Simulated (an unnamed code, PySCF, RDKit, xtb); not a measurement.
# Which structure has the formula CH3F2Si+?, part 2 of 2

Only the formula CH3F2Si+ is given (charge +1). Aim: find the structure of lowest free energy at 400 K, then its properties.

xtb, the unnamed code and PySCF; isolated molecules.

### 12 Density, orbitals and dipole (PBE0/def2-TZVPD)

The input, input.yaml:

```yaml
crystal:
  periodic: [false, false, false]
  atoms:
    - {symbol: C, position_ang: [0.157321, -0.927458, 0.667800]}
    - {symbol: F, position_ang: [-1.418480, 0.902702, -1.075559]}
    - {symbol: F, position_ang: [-1.748923, -1.650306, -1.501130]}
    - {symbol: Si, position_ang: [-1.034887, -0.549299, -0.661552]}
    - {symbol: H, position_ang: [1.156583, -1.037670, 0.220875]}
    - {symbol: H, position_ang: [0.179911, -0.105349, 1.391995]}
    - {symbol: H, position_ang: [-0.116958, -1.871434, 1.153068]}
basis:
  gaussian: {orbitals: def2-TZVPD}
total_charge: 1
hamiltonian: {xc: pbe0}
output: {forces: true, orbitals: {seedname: orbitals}}
```

Run with:

```console
dft run input.yaml --threads 1 --pin off --max-ram 2610MiB --events-out events.jsonl --progress --plain --runs-dir runs
```

Log, cut to the lines that bear on the results:

```text
Warning: RAYON_NUM_THREADS=1 ignored (pool sized by the plan → 1); use --threads N
Functional definition: PBE0
  name "PBE0"
[...]
1017 factors; their error is unknown
[...]
mean field -14385.41945853 eV, -528.6544143136 hartree, gradient 4.5e-5 eV, S^2 0.000000; 0 other end points of the search recorded, 0 dependent functions left out
[...]
reference -14385.41949348 eV, -528.6544155978 hartree; 20, 20 occupied and 167, 167 virtual orbitals, 1017 factors
Total energy: -14385.41949348 eV, -528.6544155978 hartree
Atom 0 at     0.157321    -0.927458     0.667800 Å, force    -0.211762     0.063657    -0.175180 eV/Å
Atom 1 at    -1.418480     0.902702    -1.075559 Å, force     0.242950    -0.957255     0.263817 eV/Å
Atom 2 at    -1.748923    -1.650306    -1.501130 Å, force     0.461393     0.731472     0.545283 eV/Å
Atom 3 at    -1.034887    -0.549299    -0.661552 Å, force    -0.338594     0.110385    -0.413540 eV/Å
Atom 4 at     1.156583    -1.037670     0.220875 Å, force    -0.089107     0.017654    -0.035070 eV/Å
Atom 5 at     0.179911    -0.105349     1.391995 Å, force    -0.039276    -0.020176    -0.097199 eV/Å
Atom 6 at    -0.116958    -1.871434     1.153068 Å, force    -0.025605     0.054263    -0.088110 eV/Å
Dipole moment:     0.488740    -0.155467     0.546431 e Å
```

Wall time 11 s (1 thread of Arm Neoverse N1, shared host).

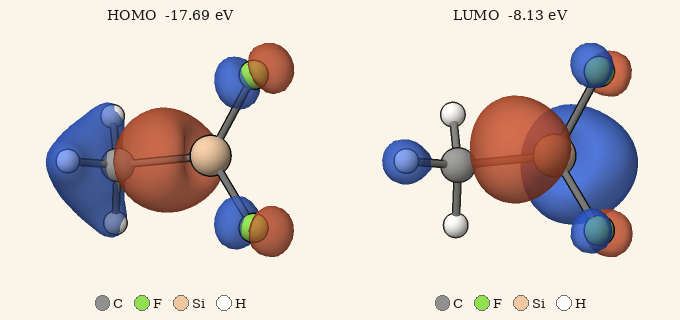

Frontier orbitals of this run, surfaces at ±0.2 Å^-3/2.

### 13 Frequencies after a tight-binding relaxation (GFN2-xTB)

The input, start.xyz:

```xyz
7
c181a
C      0.157321    -0.927458     0.667800
F     -1.418480     0.902702    -1.075559
F     -1.748923    -1.650306    -1.501130
Si    -1.034887    -0.549299    -0.661552
H      1.156583    -1.037670     0.220875
H      0.179911    -0.105349     1.391995
H     -0.116958    -1.871434     1.153068
```

Run with:

```console
xtb start.xyz --gfn 2 --ohess tight --chrg 1
```

Log, cut to the lines that bear on the results:

```text
* xtb version 6.7.1
[...]
          :  # basis functions                  25          :
[...]
          :  # electrons                        24          :
[...]
          :  Hamiltonian                  GFN2-xTB          :
[...]
          :  net charge                          1          :
          :  unpaired electrons                  0          :
[...]
   *** convergence criteria satisfied after 13 iterations ***
[...]
   *** GEOMETRY OPTIMIZATION CONVERGED AFTER 7 ITERATIONS ***
[...]
   *** convergence criteria satisfied after 3 iterations ***
[...]
         ::                     SUMMARY                     ::
         :::::::::::::::::::::::::::::::::::::::::::::::::::::
         :: total energy             -14.494410276977 Eh    ::
         :: gradient norm              0.000272527107 Eh/a0 ::
         :: HOMO-LUMO gap              5.464206376186 eV    ::
         ::.................................................::
         :: SCC energy               -14.596321557810 Eh    ::
         :: -> isotropic ES            0.144516861515 Eh    ::
         :: -> anisotropic ES         -0.011509884711 Eh    ::
         :: -> anisotropic XC         -0.012692263712 Eh    ::
         :: -> dispersion             -0.002309096136 Eh    ::
         :: repulsion energy           0.101911280833 Eh    ::
         :: add. restraining           0.000000000000 Eh    ::
         :: total charge               1.000000000000 e     ::
         :::::::::::::::::::::::::::::::::::::::::::::::::::::
[...]
        12        2.0000           -0.7154700             -19.4689 (HOMO)
        13                         -0.5146642             -14.0047 (LUMO)
[...]
     #   Z          covCN         q      C6AA      α(0)
     1   6          3.651    -0.194    24.673     7.134
     2   9          0.705    -0.064     9.929     3.721
     3   9          0.705    -0.064     9.930     3.721
     4  14          2.292     0.731   167.629    27.926
     5   1          0.923     0.196     1.118     1.653
     6   1          0.923     0.197     1.116     1.652
     7   1          0.923     0.197     1.116     1.652
[...]
          | TOTAL ENERGY              -14.494410276977 Eh   |
          | TOTAL ENTHALPY            -14.447032614767 Eh   |
          | TOTAL FREE ENERGY         -14.483490200450 Eh   |
          | GRADIENT NORM               0.000272524061 Eh/α |
[...]
```

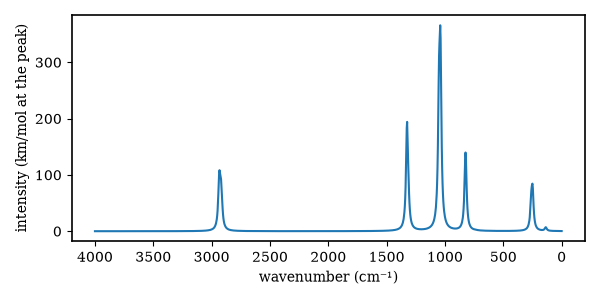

Harmonic infrared spectrum, unscaled, lines broadened by 10 cm⁻¹.

### 14 Electronic excitations (TD-CAM-B3LYP/def2-SVPD)

An in-house driver calls PySCF's response routines at TD-CAM-B3LYP/def2-SVPD; it has no typed input.

Log:

```text
coarse grid: 6744 points
cycle   1  E = -528.3883972506  dE =  6.507e-01  |g| = 6.864e-01  |ddm| = 3.077e+00
cycle   2  E = -528.3576396437  dE =  3.076e-02  |g| = 9.029e-01  |ddm| = 1.642e+00
cycle   3  E = -528.4893861659  dE = -1.317e-01  |g| = 7.845e-02  |ddm| = 7.110e-01
cycle   4  E = -528.4904583195  dE = -1.072e-03  |g| = 1.486e-02  |ddm| = 1.239e-01
cycle   5  E = -528.4905071163  dE = -4.880e-05  |g| = 7.120e-03  |ddm| = 2.441e-02
cycle   6  E = -528.4905203319  dE = -1.322e-05  |g| = 5.806e-04  |ddm| = 9.070e-03
cycle   7  E = -528.4905204531  dE = -1.212e-07  |g| = 1.227e-04  |ddm| = 1.316e-03
final grid: 62464 points
cycle   8  E = -528.5570982454  dE = -1.022e-05  |g| = 3.059e-03  |ddm| = 1.969e-02
cycle   9  E = -528.5570975142  dE =  7.312e-07  |g| = 3.814e-03  |ddm| = 5.320e-03
cycle  10  E = -528.5571001111  dE = -2.597e-06  |g| = 2.757e-04  |ddm| = 2.655e-03
cycle  11  E = -528.5571001256  dE = -1.451e-08  |g| = 9.471e-05  |ddm| = 3.421e-04
cycle  12  E = -528.5571001276  dE = -1.978e-09  |g| = 7.026e-06  |ddm| = 1.145e-04
cycle  13  E = -528.5571001276  dE = -2.092e-11  |g| = 1.414e-06  |ddm| = 1.409e-05
converged SCF energy = -528.5571001276

Static polarisability (au): isotropic 30.142, principal 25.274 29.110 36.043

Singlet excitations
state   eV       nm        f      main configurations
  1   8.0478    154.1   0.02951   H->L 0.97
  2   8.6511    143.3   0.00067   H-1->L 0.96
  3   8.8152    140.6   0.02121   H->L+1 0.49, H-2->L 0.48
  4   9.3385    132.8   0.00319   H-1->L+1 0.84, H-3->L 0.11
  5   9.3920    132.0   0.02251   H-2->L+1 0.90
  6   9.4327    131.4   0.00136   H-3->L 0.83, H-1->L+1 0.11
  7   9.6022    129.1   0.39916   H->L+1 0.46, H-2->L 0.41
  8   9.9947    124.0   0.00012   H-4->L 0.56, H-3->L+1 0.39

Triplet excitations (Tamm-Dancoff, eV): 7.1508 7.7643 8.3970
```

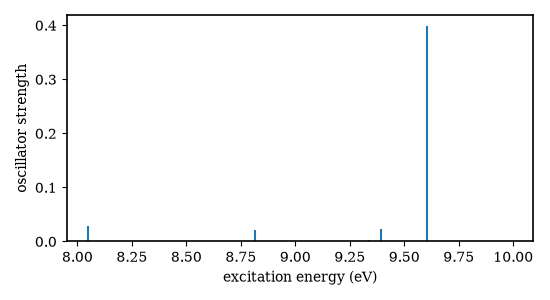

Vertical excitations as sticks.

The roots found:

```csv
excited state,energy (eV),strength
1,8.048,0.0295
2,8.651,0.0007
3,8.815,0.0212
4,9.338,0.0032
5,9.392,0.0225
6,9.433,0.0014
7,9.602,0.3992
8,9.995,0.0001
```

### 15 NMR shieldings (GIAO PBE0/pcSseg-1)

An in-house driver calls PySCF's response routines at GIAO PBE0/pcSseg-1; it has no typed input.

Log:

```text
coarse grid: 6744 points
cycle   1  E = -528.3511590522  dE =  6.594e-01  |g| = 7.325e-01  |ddm| = 2.412e+00
cycle   2  E = -528.2387583810  dE =  1.124e-01  |g| = 1.170e+00  |ddm| = 1.287e+00
cycle   3  E = -528.4527643979  dE = -2.140e-01  |g| = 9.318e-02  |ddm| = 6.776e-01
cycle   4  E = -528.4543412227  dE = -1.577e-03  |g| = 2.844e-02  |ddm| = 9.645e-02
cycle   5  E = -528.4545284219  dE = -1.872e-04  |g| = 7.494e-03  |ddm| = 2.416e-02
cycle   6  E = -528.4545412404  dE = -1.282e-05  |g| = 5.561e-04  |ddm| = 5.423e-03
cycle   7  E = -528.4545413039  dE = -6.357e-08  |g| = 1.265e-04  |ddm| = 4.896e-04
final grid: 62464 points
cycle   8  E = -528.4889473708  dE = -1.905e-05  |g| = 4.386e-03  |ddm| = 1.001e-02
cycle   9  E = -528.4889452045  dE =  2.166e-06  |g| = 5.243e-03  |ddm| = 6.771e-03
cycle  10  E = -528.4889521858  dE = -6.981e-06  |g| = 5.060e-04  |ddm| = 3.851e-03
cycle  11  E = -528.4889522151  dE = -2.927e-08  |g| = 1.994e-04  |ddm| = 3.040e-04
cycle  12  E = -528.4889522207  dE = -5.623e-09  |g| = 1.909e-05  |ddm| = 1.084e-04
cycle  13  E = -528.4889522208  dE = -4.968e-11  |g| = 3.450e-06  |ddm| = 1.781e-05
converged SCF energy = -528.4889522208

GIAO shielding tensors (ppm)
atom      isotropic    diamagn.    paramagn.     s11        s22        s33       span
  0 C      186.382     258.442     -72.060    173.264    180.535    205.348     32.084
  1 F      227.554     465.979    -238.425     75.362    225.662    381.638    306.276
  2 F      227.839     464.071    -236.232     75.807    226.076    381.633    305.826
  3 Si     317.971     877.865    -559.893    218.508    272.633    462.773    244.265
  4 H       28.537      28.749      -0.212     23.889     25.220     36.502     12.613
  5 H       28.855      29.494      -0.639     23.838     25.614     37.113     13.275
  6 H       28.818      26.571       2.247     23.843     25.570     37.041     13.199
```

Isotropic shieldings, averaged over atoms that the bond graph makes equivalent (absolute, not shifts):

```csv
atoms,shielding (ppm)
C1,186.4
"F2, F3",227.7
Si4,318.0
"H5, H6, H7",28.74
```

### 16 One electron fewer at the same geometry (PBE0/def2-TZVPD)

input.yaml: that of step 12 with these lines changed.

```diff
@@ -1 +1,3 @@
+basis:
+  gaussian: {orbitals: def2-TZVPD}
 crystal:
@@ -10,6 +12,4 @@
     - {symbol: H, position_ang: [-0.116958, -1.871434, 1.153068]}
-basis:
-  gaussian: {orbitals: def2-TZVPD}
-total_charge: 1
-hamiltonian: {xc: pbe0}
-output: {forces: true, orbitals: {seedname: orbitals}}
+total_charge: 2
+magnetization: {spin_polarized: true, initial_magnetization: 1}
+hamiltonian: {xc: {name: PBE0}}
```

Run with:

```console
dft run input.yaml --threads 1 --pin off --max-ram 2610MiB --events-out events.jsonl --progress --plain --runs-dir runs
```

Log:

```text
Warning: RAYON_NUM_THREADS=1 ignored (pool sized by the plan → 1); use --threads N
[... 2 set-up lines as earlier in the session ...]
  parameter a = 0.25
  parameter kappa = 0.804
  parameter beta = 0.06672455060314922
  exchange = (1 - a)*pbe_x(kappa = kappa, mu = beta*pi^2/3) + a*exact_x
  correlation = pbe_c(beta = beta)
1017 factors; their error is unknown
mean field evaluation 1: about -14343.5067 eV, gradient 8.7e1 eV
mean field evaluation 2: about -14256.5695 eV, gradient 1.8e2 eV
mean field evaluation 4: about -14364.4336 eV, gradient 1.2e1 eV
mean field evaluation 8: about -14365.1209 eV, gradient 7.5e-1 eV
mean field evaluation 16: about -14365.1642 eV, gradient 1.8e-2 eV
mean field evaluation 32: about -14365.1296 eV, gradient 2.4e0 eV
mean field -14365.16418822 eV, -527.9100468592 hartree, gradient 3.9e-5 eV, S^2 0.756474; 6 other end points of the search recorded, 0 dependent functions left out
reference -14365.16421713 eV, -527.9100479214 hartree; 20, 19 occupied and 167, 168 virtual orbitals, 1017 factors
Total energy: -14365.16421713 eV, -527.9100479214 hartree
```

Wall time 35 s (1 thread of Arm Neoverse N1, shared host).

Difference from the parent: 20.26 eV.

### 17 One electron more at the same geometry (PBE0/def2-TZVPD)

The input, input.yaml:

```yaml
basis:
  gaussian:
    orbitals: def2-TZVPD
crystal:
  periodic: [false, false, false]
  atoms:
    - symbol: C
      position_ang: [0.157321, -0.927458, 0.667800]
    - symbol: F
      position_ang: [-1.418480, 0.902702, -1.075559]
    - symbol: F
      position_ang: [-1.748923, -1.650306, -1.501130]
    - symbol: Si
      position_ang: [-1.034887, -0.549299, -0.661552]
    - symbol: H
      position_ang: [1.156583, -1.037670, 0.220875]
    - symbol: H
      position_ang: [0.179911, -0.105349, 1.391995]
    - symbol: H
      position_ang: [-0.116958, -1.871434, 1.153068]
magnetization:
  spin_polarized: true
  initial_magnetization: 1
hamiltonian:
  xc: pbe0
scf:
  lower_state_search: "off"
```

Run with:

```console
dft run input.yaml --threads 1 --pin off --max-ram 2610MiB --events-out events.jsonl --progress --plain --runs-dir runs
```

Log, cut to the lines that bear on the results:

```text
Warning: RAYON_NUM_THREADS=1 ignored (pool sized by the plan → 1); use --threads N
[... 2 set-up lines as earlier in the session ...]
[...]
1017 factors; their error is unknown
[...]
mean field -14391.45333986 eV, -528.8761553623 hartree, gradient 1.4e-6 eV, S^2 0.758960; 0 other end points of the search recorded, 0 dependent functions left out
reference -14391.45337986 eV, -528.8761568325 hartree; 21, 20 occupied and 166, 167 virtual orbitals, 1017 factors
Total energy: -14391.45337986 eV, -528.8761568325 hartree
Checks for a lower state left out: stability, starts, cluster_reference, orbital_swaps, neighbouring_geometries, increment
```

Run time: 19 s. Hardware: 1 thread of Arm Neoverse N1, shared host.

Parent less the species with the added electron: 6.03 eV.

### 18 The triplet at the same geometry (PBE0/def2-TZVPD)

The input, input.yaml:

```yaml
crystal:
  periodic: [false, false, false]
  atoms:
    - {symbol: C, position_ang: [0.157321, -0.927458, 0.667800]}
    - {symbol: F, position_ang: [-1.418480, 0.902702, -1.075559]}
    - {symbol: F, position_ang: [-1.748923, -1.650306, -1.501130]}
    - {symbol: Si, position_ang: [-1.034887, -0.549299, -0.661552]}
    - {symbol: H, position_ang: [1.156583, -1.037670, 0.220875]}
    - {symbol: H, position_ang: [0.179911, -0.105349, 1.391995]}
    - {symbol: H, position_ang: [-0.116958, -1.871434, 1.153068]}
basis:
  gaussian: {orbitals: def2-TZVPD}
total_charge: 1
magnetization: {spin_polarized: true, initial_magnetization: 2}
hamiltonian: {xc: pbe0}
```

Run with:

```console
dft run input.yaml --threads 1 --pin off --max-ram 2610MiB --events-out events.jsonl --progress --plain --runs-dir runs
```

Log, cut to the lines that bear on the results:

```text
Warning: RAYON_NUM_THREADS=1 ignored (pool sized by the plan → 1); use --threads N
[... 7 set-up lines as earlier in the session ...]
1017 factors; their error is unknown
mean field evaluation 1: about -14365.6232 eV, gradient 6.4e1 eV
mean field evaluation 2: about -14328.1388 eV, gradient 1.2e2 eV
mean field evaluation 4: about -14377.7662 eV, gradient 4.3e0 eV
mean field evaluation 8: about -14377.8733 eV, gradient 3.3e-1 eV
mean field evaluation 16: about -14378.2880 eV, gradient 5.1e-2 eV
mean field evaluation 32: about -14378.0858 eV, gradient 1.7e0 eV
mean field -14378.29795465 eV, -528.3927038728 hartree, gradient 2.7e-5 eV, S^2 2.004463; 6 other end points of the search recorded, 0 dependent functions left out
reference -14378.29799161 eV, -528.3927052314 hartree; 21, 19 occupied and 166, 168 virtual orbitals, 1017 factors
Total energy: -14378.29799161 eV, -528.3927052314 hartree
```

Run time: 38 s. Hardware: 1 thread of Arm Neoverse N1, shared host.

It lies 7.12 eV above the singlet.

### 19 Stability of the closed-shell solution (PBE0/def2-SVP)

start.xyz: that of step 13 with these lines changed.

```diff
@@ -1,3 +1,3 @@
 7
-c181a
+CH3F2Si
 C      0.157321    -0.927458     0.667800
```

The input, input.py:

```python
from pyscf import gto, dft

molecule = gto.Mole()
molecule.atom = 'start.xyz'
molecule.max_memory = 1860
molecule.basis = 'def2-svp'
molecule.spin = 0
molecule.charge = 1
molecule.verbose = 3
molecule.build()

mf = dft.RKS(molecule, xc='pbe0')
mf = mf.density_fit(auxbasis='def2-universal-jkfit')
mf.max_cycle = 100
mf.grids.level = 3
mf.kernel()
if not mf.converged:
    mf = mf.newton().run(mf.mo_coeff, mf.mo_occ)

energy = mf.e_tot
print(f'total energy: {energy:.8f} hartree')
mo_i, mo_e, stable_i, stable_e = mf.stability(internal=True, external=True, return_status=True)
print('stable: internal', stable_i, 'external', stable_e)
```

Run with:

```console
OMP_NUM_THREADS=1 python input.py
```

Log:

```text
converged SCF energy = -528.241572039198
total energy: -528.24157204 hartree
<class 'pyscf.df.df_jk.DFRKS'> wavefunction is stable in the internal stability analysis
<class 'pyscf.df.df_jk.DFRKS'> wavefunction is stable in the real -> complex stability analysis
<class 'pyscf.df.df_jk.DFRKS'> wavefunction is stable in the RHF/RKS -> UHF/UKS stability analysis
stable: internal True external True
```

### 20 Results

The summary covers parts 1 to 2.

```
                                               quantity                                                                   value
                                 lowest structure found                                                 C[Si+](F)F, singlet, C1
                                          next finalist                   [CH3][F][Si][F] ‡, singlet, 48.0 kcal/mol higher in G
              share at equilibrium, among the finalists                                                                 100.0 %
                                                 funnel  17 starts, 8 minima at GFN2-xTB, 8 screening runs, 3 relaxed, 3 ranked
harmonic wavenumbers, lowest and highest (B3LYP/6-31G*)                                                         9 and 3159 cm⁻¹
                    rotational constants, same geometry                                              0.2482, 0.202, 0.1138 cm⁻¹
                          HOMO energy (PBE0/def2-TZVPD)                                                               -17.69 eV
                          LUMO energy (PBE0/def2-TZVPD)                                                                -8.13 eV
                        HOMO–LUMO gap (PBE0/def2-TZVPD)                                                                 9.56 eV
             lowest excitation (TD-CAM-B3LYP/def2-SVPD)                                                     8.05 eV (f = 0.030)
           strongest of the states computed, same level                                                     9.60 eV (f = 0.399)
    lowest triplet excitation, same level, Tamm-Dancoff                                                                 7.15 eV
                             vertical ionisation energy                                                                20.26 eV
         vertical recombination energy (electron added)                                                                 6.03 eV
                          vertical triplet less singlet                                                                +7.12 eV
```

**Reading.** The search ends on `C[Si+](F)F`. Among the finalists first place is clear (48.0 kcal/mol); structures outside the list aren't covered. GFN2-xTB, HF/STO-3G, r2SCAN-D4/def2-SVP, B3LYP/6-31G*, HF/def2-TZVP and MP2/def2-TZVP already put its bonding pattern lowest among the structures in one piece. Lowest found is not proven lowest: the search is finite, and each finalist counts with one conformer. Patterns outside the rules of the enumeration were met only by chance.

‡ marks the bonded skeleton alone, with all bonds drawn single: no Lewis structure was assigned that passes a check against the bond lengths.
